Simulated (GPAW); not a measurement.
# GaIr: crystal density minus free atoms

GaIr in the cubic space group Pm3̄m; a = 3.059 Å. The map shows the electron density less that of free, spherical, neutral atoms set at the same places, in a plane through an Ir atom and its nearest Ga neighbour. It comes from a density by PBE in GPAW (a 450 eV cutoff and 8 × 8 × 8 k-points). The geometry is the one relaxed with PBE. Orange marks more electrons than in the free atoms, purple fewer; grey discs hide the 0.65 Å about each nucleus in or near the plane.

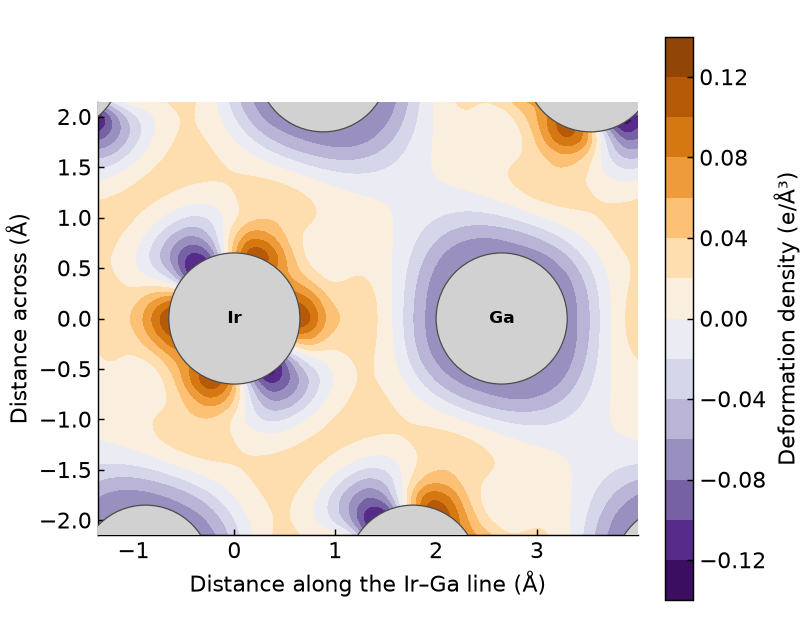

Ir and Ga are 2.65 Å apart. Halfway between them the deformation density is 0.031 e/Å³. Counted over the region closer to an atom than to any other, the charges are Ir −0.15 e and Ga +0.15 e (positive where electrons were lost). In the whole cell, more than half an ångström from the nuclei, the deformation density runs from −0.212 to 0.148 e/Å³. The run says nothing on whether this crystal structure is the stable one.

Values given without a source come from calculations.

Measured cost: 14 s on 1 thread of Intel Xeon at 2.80GHz (Skylake/Cascade Lake), shared host (GPAW, SCF and density, PBE, GaIr, 2 atoms, k-mesh 8×8×8, cutoff 450 eV).
